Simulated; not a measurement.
# CH3NOSi (SMILES N[Si]#CO): what the fields show

```xyz
7

N    -0.8382    1.5733    0.1937
Si    0.0824    0.4490   -0.7766
C     0.2459   -1.0985    0.0118
O     0.9677   -2.1445    0.2783
H    -1.3736    2.2997   -0.2841
H    -1.2175    1.3664    1.1189
H     0.4881   -2.9728    0.0277
```

All numbers below come from an electronic-structure code, RKS PBE-D4/def2-SVP.

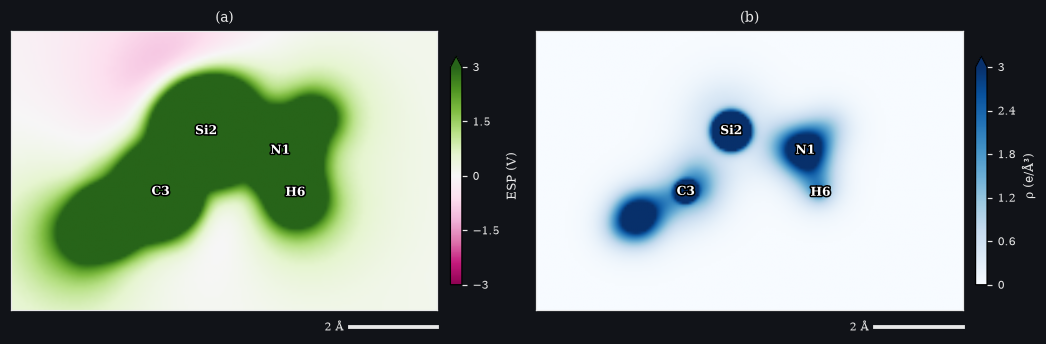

Figure 1. (a) molecular electrostatic potential; (b) electron density on the plane of atoms Si2, N1 and H6.

What do the fields say about this system?

- The section cuts through N, Si, C and H sites.
- C–Si (1.74 Å): the density is about 0.93 e/Å³ at the midpoint.
- Si–N (1.75 Å): the density is about 1 e/Å³ at the midpoint.
- N–H (1.02 Å): ρ is about 2.7 e/Å³ halfway.
- In this plane, outside the dense part of the molecule, the potential is most negative (−0.9 V) near Si2.

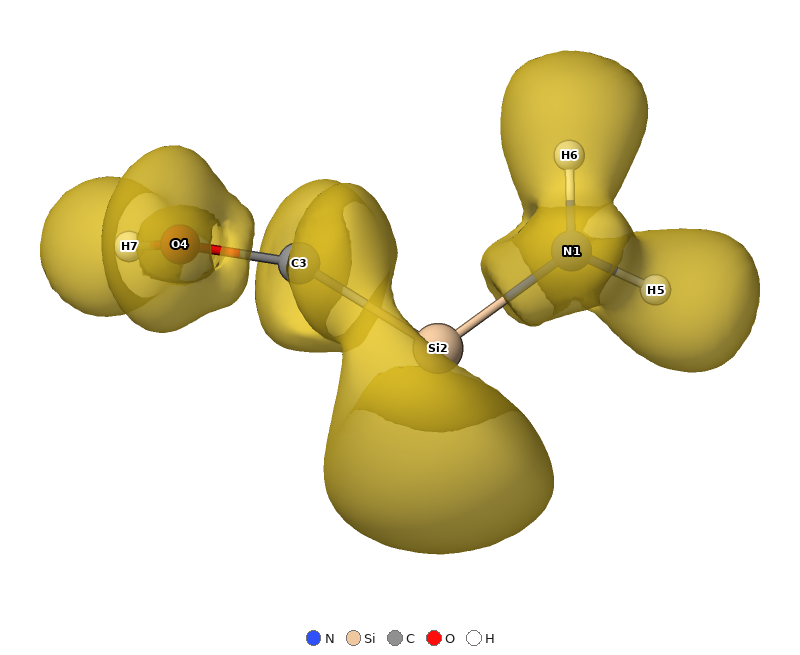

Figure 2. Isosurface of the electron localisation function at 0.75 (yellow), seen across its widest extent. Only the valence region is drawn (cores and ρ < 0.01 e/Å³ removed).

What do the ELF domains correspond to?

The surface consists of one joined region spread over several atoms (C, Si), in which their bonds and any lone pairs are merged, one joined region spread over several atoms (H, N), in which their bonds and any lone pairs are merged and one joined region spread over several atoms (H, O), in which their bonds and any lone pairs are merged. Along the contacts the grid gives the following. C–O (1.30 Å): the ELF peaks at about 0.90 between the atoms; a shared but strongly polarised pair. C–Si (1.74 Å): the ELF peaks at about 0.90 between the atoms; a covalent bond.

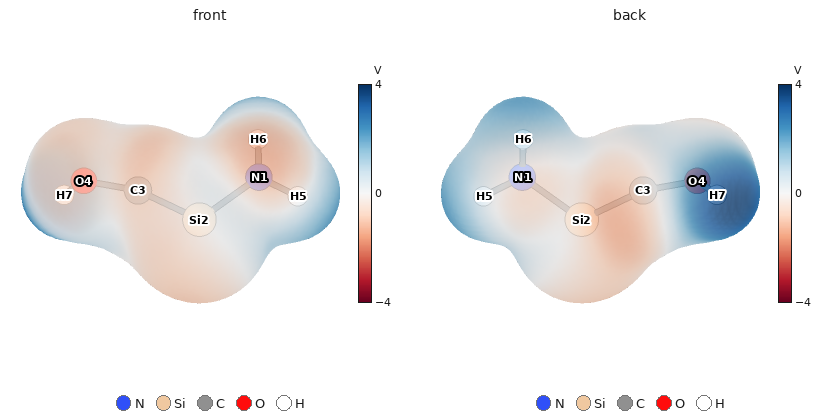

Figure 3. The molecular electrostatic potential painted on the density surface at 0.004 e/bohr³, seen from the front and from behind; the colour scale runs from red (negative) to blue (positive).

Which sites attract a positive test charge, and which a negative one?

A positive charge is drawn to the negative regions and a negative charge to the positive ones. The most negative region (about −1.4 V) lies over N1 and C3, the most positive (about +3.7 V) over H7.

Timing: the PBE-D4/def2-SVP relaxation behind this (7 atoms in its input) needed 58 s (wall time) on one thread of Intel Xeon Platinum 8375C (Ice Lake), with a peak memory of 0.18 GiB. The command was `dft run input.yaml --threads 1 --pin off --max-ram 2048MiB --backend cpu --events-out ev --progress --plain --runs-dir out`. The host was shared, and the program was a development build.
